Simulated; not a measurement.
# Layer-resolved density of states of S/Ta(110)

The density of states of S/Ta(110), projected onto the atoms of each layer (RPBE, 6 × 6 k-points in the plane). Symbols along the top name the layers, the dashed line is the Fermi level. The brightest or darkest 1 % of values share one colour.

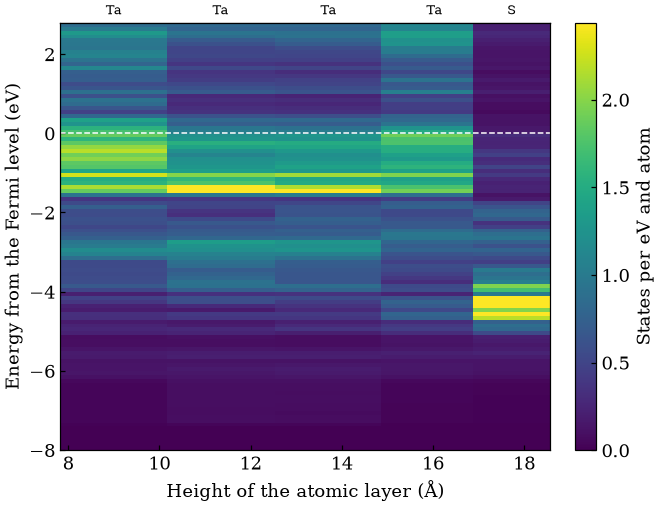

The filled S states in this window gather around −4.3 eV: 58 % of them lie within 0.75 eV of it. Within 1 eV of the Fermi level the Ta layer at 9.0 Å has the most states, 1.43 per eV and atom, and the S layer at 17.7 Å (one atom a cell, where full layers have four) the fewest, 0.22. There is one S atom to 31.0 Å² of surface. S sits on the upper face alone, in hollows; whether it would rather sit elsewhere isn't told here. The lower face is bare. Only some of the empty bands were computed, so the map stops below the last of them and may lack states near its top. Spin–orbit coupling is left out.

Run time: 7 min on 4 threads of Arm Neoverse V2, shared host (relaxation of atoms and DOS, RPBE, Ta16S, 17 atoms, k-mesh 6×6×1, cutoff 420 eV).
